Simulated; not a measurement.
# Relaxing diamond-structure Si, size series (216 atoms), part 2 of 2

Wanted: the relaxed structure of diamond-structure Si, size series (216 atoms) and its electronic structure.

Kohn-Sham DFT, LDA, PAW (set soft_2), plane waves.

The cell: 216 Si. Sampling is at Γ alone, for a cell whose shortest periodic width is 16 Å.

So far. Step 3 (Cell and atoms relaxed): The relaxation changed the energy by -49.6 meV/atom, and atoms moved by 0.086 Å r.m.s., 0.17 Å at most.

## 4. Structure statistics after relaxation

Bonds before and after, by the cutoffs listed below:

| pair | bonds before | bonds after | mean before (Å) | mean after (Å) | spread before (Å) | spread after (Å) |
| --- | --- | --- | --- | --- | --- | --- |
| Si-Si | 432 | 432 | 2.354 | 2.340 | 0.070 | 0.000 |

Density 2.36 g/cm³, 19.73 Å³ an atom.

Pair distribution function in bins of 0.2 Å:

| r (Å) | total |
| --- | --- |
| 2.30 | 5.80 |
| 2.50 | 0.00 |
| 2.70 | 0.00 |
| 2.90 | 0.00 |
| 3.10 | 0.00 |
| 3.30 | 0.00 |
| 3.50 | 0.00 |
| 3.70 | 0.00 |
| 3.90 | 6.45 |
| 4.10 | 0.00 |
| 4.30 | 0.00 |
| 4.50 | 4.71 |
| 4.70 | 0.00 |
| 4.90 | 0.00 |
| 5.10 | 0.00 |
| 5.30 | 0.00 |
| 5.50 | 1.60 |
| 5.70 | 0.00 |
| 5.90 | 2.73 |
| 6.10 | 0.00 |
| 6.30 | 0.00 |
| 6.50 | 0.00 |
| 6.70 | 4.29 |
| 6.90 | 0.00 |
| 7.10 | 2.54 |
| 7.30 | 0.00 |
| 7.50 | 0.00 |
| 7.70 | 1.62 |

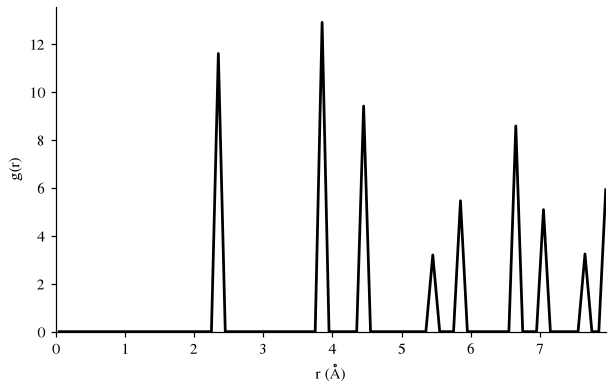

Pair distribution functions.

Bonds by pair of elements; cutoffs follow the first minimum of g(r), held within bounds set by covalent radii, and pairs that aren't listed don't count as bonded:

| pair A-B | cutoff (Å) | bonds | mean length (Å) | spread (Å) | shortest (Å) | B about A | A about B |
| --- | --- | --- | --- | --- | --- | --- | --- |
| Si-Si | 2.73 | 432 | 2.34 | 0 | 2.34 | 4 | 4 |

How many atoms have how many bonded neighbours:

| element | mean | 4 |
| --- | --- | --- |
| Si | 4 | 216 |

Bond angles (no mean is given where the spread exceeds 20°):

| angle | count | mean (°) | spread (°) |
| --- | --- | --- | --- |
| Si-Si-Si | 1296 | 110 | 0 |

Rings of the network by King's shortest-path rule, up to 12 atoms, one path for each pair of neighbours; H, halogens, alkali and alkaline-earth atoms are left out, and the last column divides by all other atoms, bonded or not:

| ring size (atoms) | rings | per network atom |
| --- | --- | --- |
| 6 | 430 | 1.99 |

Counting bonds as in the table, all Si atoms have 4 bonded neighbours. All rings counted have 6 atoms.

## 5. Single point at the relaxed geometry

The electronic structure is read at the final geometry, in a run of its own.

input.yaml reads:

```yaml
crystal:
  lattice:
    - [16.21268, -1.0e-05, 3.0e-05]
    - [-1.0e-05, 16.21277, 4.0e-05]
    - [3.0e-05, 4.0e-05, 16.21265]
  atoms:
    - { symbol: Si, position: [0.99996, 1.0, 1.0e-05] }
    - { symbol: Si, position: [0.08331, 0.08332, 0.08334] }
    - { symbol: Si, position: [0.99998, 0.16667, 0.16666] }
    - { symbol: Si, position: [0.0833, 0.24999, 0.25001] }
    - { symbol: Si, position: [0.16663, 0.99997, 0.16667] }
    - { symbol: Si, position: [0.24997, 0.08331, 0.25] }
    - { symbol: Si, position: [0.16664, 0.16664, 1.0] }
    - { symbol: Si, position: [0.24997, 0.24998, 0.08333] }
    - { symbol: Si, position: [0.99997, 1.0, 0.33333] }
    - { symbol: Si, position: [0.08332, 0.08331, 0.41667] }
    - { symbol: Si, position: [0.99999, 0.16666, 0.49999] }
    - { symbol: Si, position: [0.08331, 0.24999, 0.58333] }
    - { symbol: Si, position: [0.16664, 0.99997, 0.5] }
    - { symbol: Si, position: [0.24998, 0.08331, 0.58333] }
    - { symbol: Si, position: [0.16665, 0.16665, 0.33333] }
    - { symbol: Si, position: [0.24999, 0.24998, 0.41667] }
    - { symbol: Si, position: [0.99997, 0.99999, 0.66666] }
    - { symbol: Si, position: [0.08331, 0.08332, 0.74999] }
    - { symbol: Si, position: [0.99998, 0.16666, 0.83333] }
    - { symbol: Si, position: [0.08331, 0.24998, 0.91667] }
    - { symbol: Si, position: [0.16662, 0.99998, 0.83333] }
    - { symbol: Si, position: [0.24996, 0.08331, 0.91666] }
    - { symbol: Si, position: [0.16665, 0.16665, 0.66666] }
    - { symbol: Si, position: [0.24997, 0.24998, 0.75001] }
    - { symbol: Si, position: [0.99997, 0.33333, 0.99998] }
    - { symbol: Si, position: [0.08329, 0.41665, 0.08333] }
    - { symbol: Si, position: [0.99996, 0.49998, 0.16666] }
    - { symbol: Si, position: [0.08329, 0.58331, 0.25] }
    - { symbol: Si, position: [0.16663, 0.33331, 0.16666] }
    - { symbol: Si, position: [0.24996, 0.41663, 0.25001] }
    - { symbol: Si, position: [0.16663, 0.49997, 0.99999] }
    - { symbol: Si, position: [0.24996, 0.5833, 0.08333] }
    [... 178 atom lines left out ...]
    - { symbol: Si, position: [0.66661, 0.83333, 0.83333] }
    - { symbol: Si, position: [0.74996, 0.91666, 0.91665] }
    - { symbol: Si, position: [0.83329, 0.66666, 0.83332] }
    - { symbol: Si, position: [0.91663, 0.74999, 0.91667] }
    - { symbol: Si, position: [0.83328, 0.83333, 0.66666] }
    - { symbol: Si, position: [0.91662, 0.91667, 0.74999] }
kpoints:
  mp_grid: { grid: [1, 1, 1] }
hamiltonian:
  xc: lda
scf:
  occupations: { method: fixed }
output:
  forces: true
  stress: true
  populations: true
  dos:
    method: { smearing: { sigma: 0.15 } }
    de: 0.1
    projected: { site_lists: { Si: [Si] } }
  eigenvalues: true
  write_density: true
  write_potential: true
  volumetric_format: npy
  elf: true
```

Run with:

```console
$ dft run input.yaml --threads 8 --pin off --max-ram 15872MiB --backend cpu --events-out ev --progress --plain --runs-dir out
```

Numbers of over 12 decimals in the logs are rounded to 6 here.

The program printed:

```text
[...]
Crystal: 216 atoms, lattice volume = 4261.535 Å³
Basis set: ecut = 420 eV, 83119 PW (Γ)
Bands: 648, of which v1, the nominal top of the filled ones, is band 432 counted from 1 (431 counted from 0)
Symmetry: 1 space group operations
[...]
k-points: 1
[...]
SCF iter   1: F=—  HF=-131464.642362 eV  |F-HF|=—  |Δ(HF+E_count)|=         —  Δρ=3.95e-3  dr2=4.18e-1  ethr=1.77e-3  ⟨swp⟩=5.0  Hψ=2448  notcnv=0  defer=204
[...]
SCF iter   7: F=-131464.522986 eV  HF=-131464.522986 eV  |F-HF|=2.76e-9  |Δ(HF+E_count)|=   6.63e-8  Δρ=1.80e-7  dr2=3.86e-9  ethr=1.16e-11  ⟨swp⟩=19.0  Hψ=6001  notcnv=0
SCF 1 converged in 7 iterations: F = -131464.522986 eV  dr2 = 3.86e-9
[...]
SCF converged after 7 iterations
Free energy (F): -131464.522986 eV
[...]
Internal energy: -131464.522986 eV  (E = F + TS)
E sigma→0 (E₀):  -131464.522986 eV
Fermi energy:    6.216550 eV
[...]
--- Forces (eV/Å), atoms counted from 1 ---
  atom   1  Si     0.00005299    -0.00127891    -0.00069164
  atom   2  Si    -0.00096816    -0.00049015     0.00016399
  atom   3  Si    -0.00063535    -0.00086893    -0.00005549
  atom   4  Si     0.00084001    -0.00018226    -0.00014641
  atom   5  Si     0.00052998     0.00093493     0.00003250
  atom   6  Si    -0.00061690    -0.00049428    -0.00148552
  atom   7  Si     0.00008362     0.00118257     0.00012484
  atom   8  Si    -0.00015345    -0.00039382    -0.00034745
  atom   9  Si     0.00032566    -0.00006783    -0.00139379
  atom  10  Si    -0.00033123     0.00118505    -0.00126053
  atom  11  Si    -0.00121711    -0.00090875     0.00067558
  atom  12  Si     0.00089490     0.00085377     0.00022064
  atom  13  Si     0.00126421     0.00014887     0.00038632
  atom  14  Si    -0.00079779     0.00054458    -0.00106359
[...]
atom 215  Si     0.00132006     0.00032372     0.00062104
  atom 216  Si     0.00010677    -0.00136460    -0.00042059
  max |Σ_I F_I| component: 4.73e-5 eV/Å
--- Stress (GPa, compression-positive) ---
       -0.000969      -0.000111      -0.000623
       -0.000111      -0.001506      -0.000453
       -0.000623      -0.000453      -0.000791
  P = ⅓ Tr σ = -0.0011 GPa (-0.011 kbar)
--- Band table (eV) ---
[...]
--- Löwdin populations: 216 sites ---
  site symbol       q [e]
     0     Si      3.9638
     1     Si      3.9638
     2     Si      3.9638
[...]
215     Si      3.9638
  spilling = 0.009061 (of n_electrons = 864.000000)
```

Elapsed: 25 s, on 8 threads of AMD EPYC 9R45, shared host; peak memory 6.1 GiB.

Read from the output:

| Item | Value |
| --- | --- |
| free energy | -131464.5230 eV |
| free energy per atom | -608.6321 eV/atom |
| SCF cycles | 7 |
| pressure | -0.001089 GPa |
| r.m.s. force component | 0.00085 eV/Å |
| longest force | 0.00283 eV/Å |
| Fermi energy | 6.217 eV |
| gap (highest filled to lowest empty level) | 0.5708 eV |
| spilling of the projection | 0.009061 |

The mean of these charges, 0.036 e, is only the charge that the projection spills.

Löwdin charges by element (they lack the spilled electrons, 0.036 e an atom on average):

| element | coordination | atoms | mean charge (e) | spread | least | most |
| --- | --- | --- | --- | --- | --- | --- |
| Si | all | 216 | 0.0362 | 0 | 0.0362 | 0.0363 |

States in the cell by windows of 1 eV, zero at the Fermi level; the larger projections on atomic orbitals stand beside the total:

| from (eV) | to (eV) | total | Si p | Si s |
| --- | --- | --- | --- | --- |
| -10 | -9 | 96.3 | 29.6 | 66.2 |
| -9 | -8 | 26.5 | 8.8 | 17.6 |
| -8 | -7 | 59.1 | 23.7 | 35.0 |
| -7 | -6 | 70.1 | 42.9 | 26.6 |
| -6 | -5 | 72.7 | 39.6 | 32.5 |
| -5 | -4 | 28.2 | 25.9 | 2.1 |
| -4 | -3 | 126.2 | 113.1 | 12.1 |
| -3 | -2 | 183.4 | 169.7 | 11.8 |
| -2 | -1 | 94.0 | 91.8 | 0.9 |
| -1 | 0 | 39.0 | 38.2 | 0.0 |
| 0 | 1 | 26.3 | 15.4 | 7.8 |
| 1 | 2 | 100.8 | 54.2 | 29.5 |
| 2 | 3 | 127.2 | 79.0 | 24.3 |

With fixed occupations the program's Fermi level is the highest filled level.

Between -13 and -10 eV lie 66 more states.

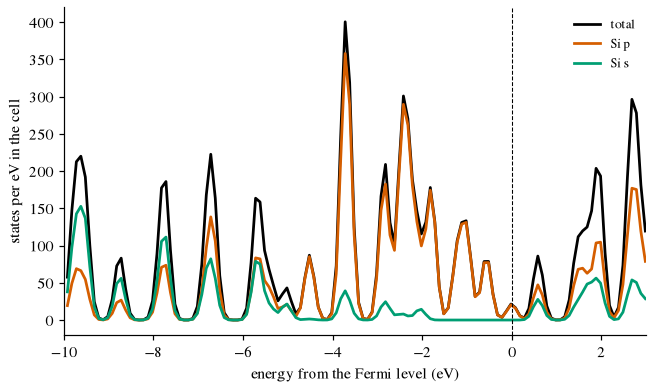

Total and projected density of states, with the broadening of the input.

The levels nearest the highest filled one (over half full), pooled over k-points and spins:

| level less the highest filled one (eV) | occupation |
| --- | --- |
| -0.568 | 2 |
| -0.568 | 2 |
| -0.568 | 2 |
| -1.0e-4 | 2 |
| 0 | 2 |
| 0 | 2 |
| 0.571 | 0 |
| 0.571 | 0 |
| 0.571 | 0 |
| 0.571 | 0 |
| 0.571 | 0 |
| 0.571 | 0 |

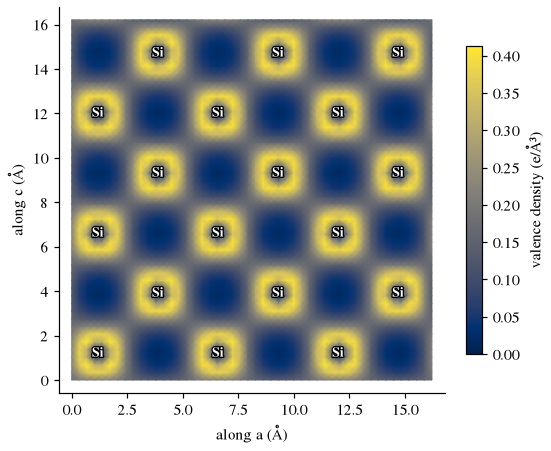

Valence density in the ac plane at fractional y = 0.000, with atoms of Si within 0.2 Å of it. It is the smooth field of the valence electrons, not physical close to the nuclei. The map starts off the cell's origin, so that atoms lie inside it.

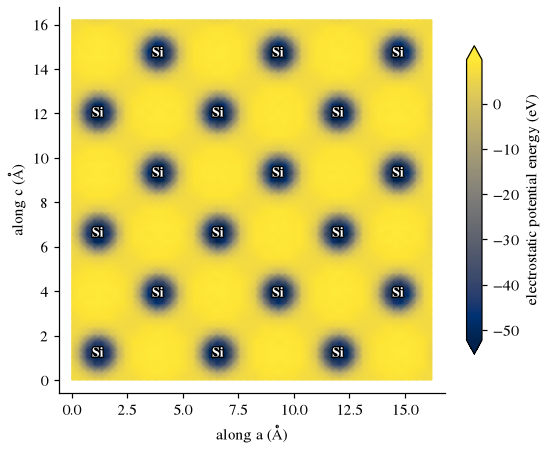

Electrostatic potential energy in the ac plane at fractional y = 0.000, with atoms of Si within 0.2 Å of it. With pseudopotentials it is smooth inside the atoms' cores, unlike the true potential. The map starts off the cell's origin, so that atoms lie inside it.

Löwdin charges run from +0.04 to +0.04 e, about a mean that is the spilled charge alone. The largest share in the top eV of filled states is Si p (100 % of the projected weight), and in the lowest eV of empty states Si p (67 % of the projected weight).

Local excerpt of 8 atoms (numbers count through the whole input) about Si200, picked at random; x, y, z are measured from there.

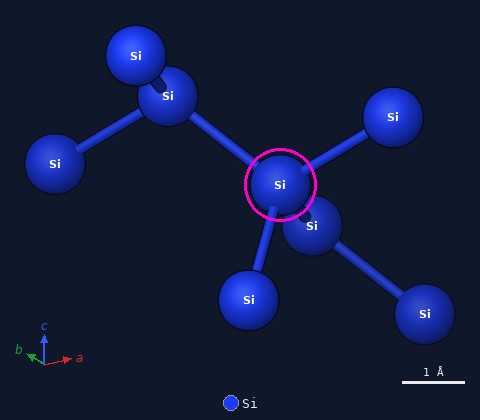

The atoms of the table, within 3.8 Å (arrows a, b, c point along x, y, z); some may hide others; the central atom is ringed.

| atom | x | y | z | distance (Å) | bonds | Löwdin charge (e) |
| --- | --- | --- | --- | --- | --- | --- |
| Si200 | 0.00 | 0.00 | 0.00 | 0.00 | 4 | 0.04 |
| Si199 | -1.35 | -1.35 | -1.35 | 2.34 | 4 | 0.04 |
| Si51 | 1.35 | -1.35 | 1.35 | 2.34 | 4 | 0.04 |
| Si149 | -1.35 | 1.35 | 1.35 | 2.34 | 4 | 0.04 |
| Si1 | 1.35 | 1.35 | -1.35 | 2.34 | 4 | 0.04 |
| Si146 | -2.70 | 2.70 | 0.00 | 3.82 | 4 | 0.04 |
| Si196 | -2.70 | 0.00 | 2.70 | 3.82 | 4 | 0.04 |
| Si68 | 2.70 | 0.00 | -2.70 | 3.82 | 4 | 0.04 |

The column of bonds counts only the pairs Si-Si within 2.73 Å; other neighbours, such as metal atoms beside each other in a compound, aren't counted, and periodic images can show an atom twice.

## 6. Other settings

Changed here: scf.initial_density.chi_scale = 0.1 and scf.mixing.preconditioner = "kerker".

input.yaml reads:

```yaml
crystal:
  lattice:
    - [16.293, 0.0, 0.0]
    - [0.0, 16.293, 0.0]
    - [0.0, 0.0, 16.293]
  atoms:
    [... the 216 atom lines of step 2 ...]
kpoints:
  mp_grid: { grid: [1, 1, 1] }
hamiltonian:
  xc: lda
scf:
  occupations: { method: fixed }
  mixing: { preconditioner: kerker }
  initial_density: { chi_scale: 0.1 }
output:
  forces: true
  stress: true
  populations: intrinsic
  dos:
    method: { smearing: { sigma: 0.08 } }
    de: 0.1
    projected: { site_lists: { Si: [Si] } }
  eigenvalues: true
```

The program printed:

```text
[...]
Crystal: 216 atoms, lattice volume = 4325.170 Å³
Basis set: ecut = 420 eV, 84727 PW (Γ)
Bands: 648, of which v1, the nominal top of the filled ones, is band 432 counted from 1 (431 counted from 0)
Symmetry: 1 space group operations
[...]
k-points: 1
[...]
SCF iter   1: F=—  HF=-131483.312003 eV  |F-HF|=—  |Δ(HF+E_count)|=         —  Δρ=4.68e-2  dr2=9.12e1  ethr=3.10e-3  ⟨swp⟩=5.0  Hψ=2416  notcnv=0  defer=204
SCF iter   2: F=—  HF=-131465.336476 eV  |F-HF|=—  |Δ(HF+E_count)|=    1.80e1  Δρ=2.79e-2  dr2=3.57e1  ethr=3.10e-3  ⟨swp⟩=1.0  Hψ=746  notcnv=0  defer=204
[...]
SCF iter   9: F=—  HF=-131453.818977 eV  |F-HF|=—  |Δ(HF+E_count)|=   1.69e-7  Δρ=9.38e-7  dr2=4.11e-7  ethr=2.02e-10  ⟨swp⟩=3.0  Hψ=725  notcnv=0  defer=204
SCF iter  10: F=-131453.818977 eV  HF=-131453.818977 eV  |F-HF|=8.37e-8  |Δ(HF+E_count)|=   4.55e-8  Δρ=3.21e-7  dr2=8.81e-8  ethr=1.16e-11  ⟨swp⟩=15.0  Hψ=4438  notcnv=0
SCF 1 converged in 10 iterations: F = -131453.818977 eV  dr2 = 8.81e-8
[...]
SCF converged after 10 iterations
Free energy (F): -131453.818977 eV
[...]
Internal energy: -131453.818977 eV  (E = F + TS)
E sigma→0 (E₀):  -131453.818977 eV
Fermi energy:    6.191653 eV
[...]
Σ components = -131453.818977   (vs F -131453.818977, Δ=0.00e0)
--- Forces (eV/Å), atoms counted from 1 ---
  atom   1  Si     1.07777419     0.10588252     0.63681429
  atom   2  Si    -0.75129608     0.54214372    -0.79638522
  atom   3  Si     1.93735791     0.38808487    -0.85175782
  atom   4  Si    -0.66821587     1.24974044    -0.92968177
[...]
atom 216  Si     0.98289570     0.33789426    -0.58789289
  max |Σ_I F_I| component: 1.01e-4 eV/Å
--- Stress (GPa, compression-positive) ---
       -0.832569       0.131271      -0.446905
        0.131271      -0.785005      -0.535502
       -0.446905      -0.535502      -0.799248
  P = ⅓ Tr σ = -0.8056 GPa (-8.056 kbar)
--- Band table (eV) ---
[...]
--- intrinsic populations: 216 sites ---
  site symbol       q [e]
     0     Si      4.0071
     1     Si      4.0145
     2     Si      3.9972
[...]
215     Si      4.0006
  spilling = 0.000000 (of n_electrons = 864.000000)
```

The job ended after 26 s (8 threads; peak memory 6.2 GiB; 3.2 min of CPU time).

Geometry and reference: those of the single point at the start.

Forces differ from those of the single point at the start by 0.005 meV/Å r.m.s., 6.0e-4 % of their size. It took 1.1 times the reference's time (shared host, so rough).

## 7. Summary of results

| Quantity | Value |
| --- | --- |
| energy change in the relaxation | -49.56 meV/atom |
| r.m.s. displacement | 0.086 Å |
| largest displacement | 0.173 Å |
| free energy per atom | -608.6321 eV/atom |
| density | 2.364 g/cm³ |
| pressure | -0.001089 GPa |
| r.m.s. force component | 0.00085 eV/Å |
| gap (highest filled to lowest empty level) | 0.5708 eV |
| wall time of the 4 DFT runs | 2.2 min |

What this shows: Relaxation lowers the energy by 49.6 meV/atom and moves atoms by 0.086 Å r.m.s.; the r.m.s. force component goes from 0.79 to 8.5e-4 eV/Å, the pressure goes from -0.81 to -0.0011 GPa, and the gap from 0.354 to 0.571 eV. Displacements are taken in the final cell, so they leave out its strain. By the final cutoffs no bond was broken or made. The r.m.s. move is of the size of the random displacements put into the start (0.087 Å r.m.s. in three dimensions). The cell shrank by 1.5 % in volume. From the first step to the last the energy fell by 10.704 eV, across changes of basis, and the largest move was 0.17 Å (Si184). Judged within 0.08 Å, the space group went from P1 to Fd-3m. The Si-Si bonds go from 2.354 Å (spread 0.070) to 2.340 Å (spread 0.000). Counting bonds as in the table, all Si atoms have 4 bonded neighbours. The highest filled and lowest empty levels differ by 0.571 eV at Γ alone; the mesh holds the band edges only if they fold onto it, so the gap at this level can be narrower or closed, while local or semilocal functionals tend to narrow gaps against experiment.

[Logs are printed without paths, hosts, clocks, repeated set-up lines and the standing remarks that a program may print on its own settings, such as how far it seeks lower states.]

[Hosts, paths, dates, database ids (printed as entryN), source tags and the programs' standing remarks are cut or masked in the printed files.]
